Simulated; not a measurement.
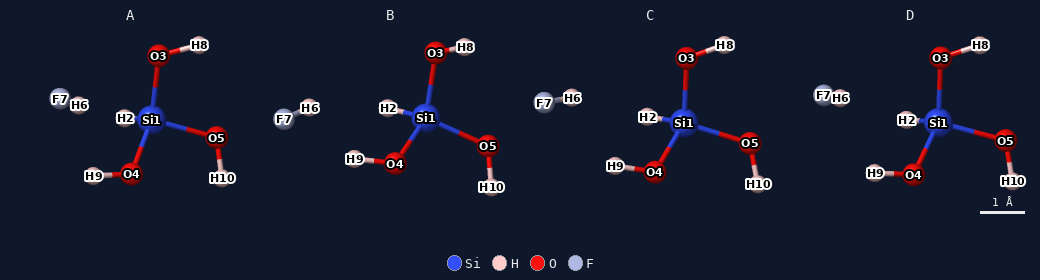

4 geometries from one relaxation of SiH5O3F (started from a transition state, displaced along its imaginary mode), in shuffled order. A ball-and-stick model, seen face on.

These are results of an electronic-structure code, RKS PBE0-D4/def2-TZVP, not measurements. (force threshold 0.005 eV/Å; at most 200 steps)

Q: Order the frames from highest to lowest energy.

A: A, D, C, B. They are steps 0, 3, 6, 16, at +1.657 eV, +0.195 eV, +0.045 eV relative to the last. Over 15 accepted moves (16 points after the start) the energy falls by 1.657 eV. Largest force component: 12 eV/Å at the start, 0.0043 eV/Å at the end. The line search rejected the trial step at point 12 of the run, counted from 0. The atom that moves furthest after the best rigid fit is F7 (0.96 Å). By element the largest moves are F 0.96 Å, H 0.68 Å, O 0.45 Å, Si 0.34 Å. Among the contacts that change: Si1–F7 2.176 → 3.280 Å, Si1–H6 1.876 → 2.782 Å, H6–F7 0.808 → 0.928 Å, Si1–H2 1.524 → 1.490 Å. Bond angles that change, for instance: H2–Si1–O5 97.2° → 112.6°, H2–Si1–O3 113.5° → 102.7°, Si1–O3–H8 110.4° → 118.4°. Among other motions, groups turn about Si1–O3 by about 50°. Cost: 48 s on 4 threads of Arm Neoverse V1 (shared host).
